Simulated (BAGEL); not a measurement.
**C3HF2 (SMILES C#C[C](F)F): UHF/6-311+G(d,p) (density fitting with qzvpp-jkfit)**

Aim: the vertical doublet–quartet gap of C3HF2 at UHF/6-311+G** (density fitting with qzvpp-jkfit), from 2 runs. 

The results are computed with BAGEL 1.2.2.

6 further runs of the same task are left out: 6 that didn't finish.

## 1. The structure to begin with

The species is C3HF2 (6 atoms), meant as a doublet with charge 0. As SMILES, `C#C[C](F)F`. Geometry: relaxed at GFN2-xTB.

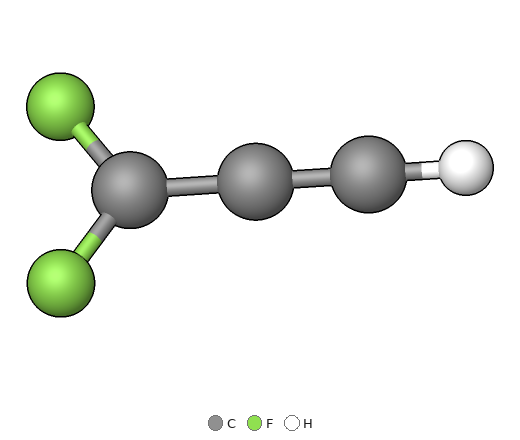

The structure, seen from a chosen angle (carbon grey, fluorine green, hydrogen white).

## 2. The energy at UHF/6-311+G(d,p) (density fitting with qzvpp-jkfit)

The input, input.json:

```json
{ "bagel" : [

{
  "title" : "molecule",
  "basis" : "6-311+gss.json",
  "df_basis" : "qzvpp-jkfit",
  "angstrom" : true,
  "geometry" : [
    { "atom" : "C", "xyz" : [      -0.787000,       0.985710,       0.923950 ] },
    { "atom" : "C", "xyz" : [      -0.177700,       0.215580,       0.203790 ] },
    { "atom" : "C", "xyz" : [       0.508240,      -0.635170,      -0.594600 ] },
    { "atom" : "F", "xyz" : [       0.221530,      -1.925470,      -0.736420 ] },
    { "atom" : "F", "xyz" : [       1.551460,      -0.285480,      -1.340610 ] },
    { "atom" : "H", "xyz" : [      -1.316520,       1.644840,       1.543900 ] }
  ]
},

{ "title" : "uhf", "nopen" : 1 },

{ "title" : "print", "file" : "orbitals.molden", "orbitals" : true }

]}
```

The basis set 6-311+G** is read from a file made from the Basis Set Exchange's data (not shown).

On the command line:

```
$ BAGEL_NUM_THREADS=1 BAGEL input.json > input.out
```

The log of the run:

```text
* using 1 threads per process

  ===============================================================
  ===============================================================

  *** Geometry ***

  { "atom" : "C", "xyz" : [     -1.487214,      1.862722,      1.746012 ] },
  { "atom" : "C", "xyz" : [     -0.335804,      0.407387,      0.385107 ] },
  { "atom" : "C", "xyz" : [      0.960434,     -1.200297,     -1.123631 ] },
  { "atom" : "F", "xyz" : [      0.418631,     -3.638611,     -1.391632 ] },
  { "atom" : "F", "xyz" : [      2.931834,     -0.539479,     -2.533386 ] },
  { "atom" : "H", "xyz" : [     -2.487862,      3.108297,      2.917548 ] },

  Number of auxiliary basis functions:      397

  Since a DF basis is specified, we compute 2- and 3-index integrals:
    o Being stored without compression. Storage requirement is 0.043 GB

  Number of basis functions:      116
  Number of electrons      :       37

    * METHOD: MOLECULE                             0.19

  *** Open-shell HF ***

  === Nuclear Repulsion ===
   147.4936716753

      * DIIS with orbital gradients will be used.

  === UHF iteration (6-311+gss.json) ===
      0       -312.72939950          0.04968777           0.12
      1       -312.93295787          0.03144198           0.12
      2       -312.98832887          0.01929174           0.12
      3       -313.02154407          0.00166745           0.12
      4       -313.02342869          0.00082267           0.12
      5       -313.02452904          0.00034283           0.13
      6       -313.02519901          0.00021332           0.12
      7       -313.02568903          0.00016618           0.13
      8       -313.02626233          0.00010778           0.12
      9       -313.02667611          0.00006595           0.12
     10       -313.02701334          0.00003709           0.13
     11       -313.02714144          0.00002668           0.12
     12       -313.02723975          0.00001934           0.13
     13       -313.02730211          0.00001426           0.12
     14       -313.02733408          0.00000836           0.12
     15       -313.02733817          0.00000353           0.12
     16       -313.02733825          0.00000246           0.12
     17       -313.02733813          0.00000169           0.13
     18       -313.02733810          0.00000132           0.12
     19       -313.02733822          0.00000098           0.12
     20       -313.02733827          0.00000039           0.13
     21       -313.02733826          0.00000028           0.12
     22       -313.02733827          0.00000020           0.13
     23       -313.02733828          0.00000006           0.12
     24       -313.02733828          0.00000003           0.13
     25       -313.02733828          0.00000001           0.12
     26       -313.02733828          0.00000001           0.12
    * SCF iteration converged.

    * S^2 (UHF) is 0.9929

    * Permanent dipole moment:
           (    0.483544,    -0.603680,    -0.567086) a.u.

    * METHOD: UHF                                  3.50

    * METHOD: PRINT                                0.03

  ===============================================================
```

It took 3.9 s on 1 thread of Arm Neoverse V1, shared host; peak memory 0.13 GiB.

## 3. The quartet, same level

The input, input.json:

```json
{ "bagel": [

{
  "title": "molecule",
  "basis": "6-311+gss.json",
  "df_basis": "qzvpp-jkfit",
  "angstrom": true,
  "geometry": [
    { "atom": "C", "xyz": [      -0.787000,       0.985710,       0.923950 ] },
    { "atom": "C", "xyz": [      -0.177700,       0.215580,       0.203790 ] },
    { "atom": "C", "xyz": [       0.508240,      -0.635170,      -0.594600 ] },
    { "atom": "F", "xyz": [       0.221530,      -1.925470,      -0.736420 ] },
    { "atom": "F", "xyz": [       1.551460,      -0.285480,      -1.340610 ] },
    { "atom": "H", "xyz": [      -1.316520,       1.644840,       1.543900 ] }
  ]
},

{
  "title": "uhf",
  "nopen": 3
},

{
  "title": "print",
  "file": "orbitals.molden",
  "orbitals": true
}

]}
```

The basis set 6-311+G** is read from a file made from the Basis Set Exchange's data (not shown).

On the command line:

```
$ BAGEL_NUM_THREADS=1 BAGEL input.json > input.out
```

The log of the run:

```text
* using 1 threads per process

  ===============================================================
  ===============================================================

  *** Geometry ***

  { "atom" : "C", "xyz" : [     -1.487214,      1.862722,      1.746012 ] },
  { "atom" : "C", "xyz" : [     -0.335804,      0.407387,      0.385107 ] },
  { "atom" : "C", "xyz" : [      0.960434,     -1.200297,     -1.123631 ] },
  { "atom" : "F", "xyz" : [      0.418631,     -3.638611,     -1.391632 ] },
  { "atom" : "F", "xyz" : [      2.931834,     -0.539479,     -2.533386 ] },
  { "atom" : "H", "xyz" : [     -2.487862,      3.108297,      2.917548 ] },

  Number of auxiliary basis functions:      397

  Since a DF basis is specified, we compute 2- and 3-index integrals:
    o Being stored without compression. Storage requirement is 0.043 GB

  Number of basis functions:      116
  Number of electrons      :       37

    * METHOD: MOLECULE                             0.20

  *** Open-shell HF ***

  === Nuclear Repulsion ===
   147.4936716753

      * DIIS with orbital gradients will be used.

  === UHF iteration (6-311+gss.json) ===
      0       -312.58036341          0.04637724           0.12
      1       -312.77504273          0.03024258           0.13
      2       -312.82901898          0.01897045           0.13
      3       -312.86213252          0.00125160           0.13
      4       -312.86423631          0.00050201           0.13
      5       -312.86493525          0.00027048           0.13
      6       -312.86525462          0.00011264           0.13
      7       -312.86530753          0.00006146           0.13
      8       -312.86532230          0.00003614           0.13
      9       -312.86532745          0.00001620           0.13
     10       -312.86532832          0.00000703           0.13
     11       -312.86532840          0.00000332           0.12
     12       -312.86532842          0.00000155           0.13
     13       -312.86532842          0.00000070           0.13
     14       -312.86532843          0.00000029           0.13
     15       -312.86532843          0.00000014           0.13
     16       -312.86532843          0.00000009           0.13
     17       -312.86532843          0.00000006           0.13
     18       -312.86532843          0.00000004           0.13
     19       -312.86532843          0.00000003           0.13
     20       -312.86532843          0.00000003           0.13
     21       -312.86532843          0.00000002           0.13
     22       -312.86532843          0.00000002           0.13
     23       -312.86532843          0.00000001           0.13
     24       -312.86532843          0.00000001           0.13
    * SCF iteration converged.

    * S^2 (UHF) is 3.8645

    * Permanent dipole moment:
           (    0.447098,    -0.555335,    -0.522971) a.u.

    * METHOD: UHF                                  3.38

    * METHOD: PRINT                                0.03

  ===============================================================
```

It took 3.9 s on 1 thread of Arm Neoverse V1, shared host; peak memory 0.13 GiB.

## 4. Outcome

At UHF/6-311+G** (density fitting with qzvpp-jkfit):

| quantity | value |
| --- | --- |
| doublet: total energy | -313.02734 Eh |
| doublet: dipole moment | 2.44 D |
| doublet: ⟨S²⟩ | 0.993 |
| quartet: total energy | -312.86533 Eh |
| quartet: dipole moment | 2.25 D |
| quartet: ⟨S²⟩ | 3.865 |
| vertical energy of the quartet above the doublet | 4.409 eV |

At this shape the quartet lies 4.41 eV (102 kcal/mol) above the doublet. ⟨S²⟩ (doublet) is 0.99 where a pure doublet has 0.75: the reference is spin-contaminated. ⟨S²⟩ (quartet) is 3.86 where a pure quartet has 3.75: the reference is spin-contaminated.
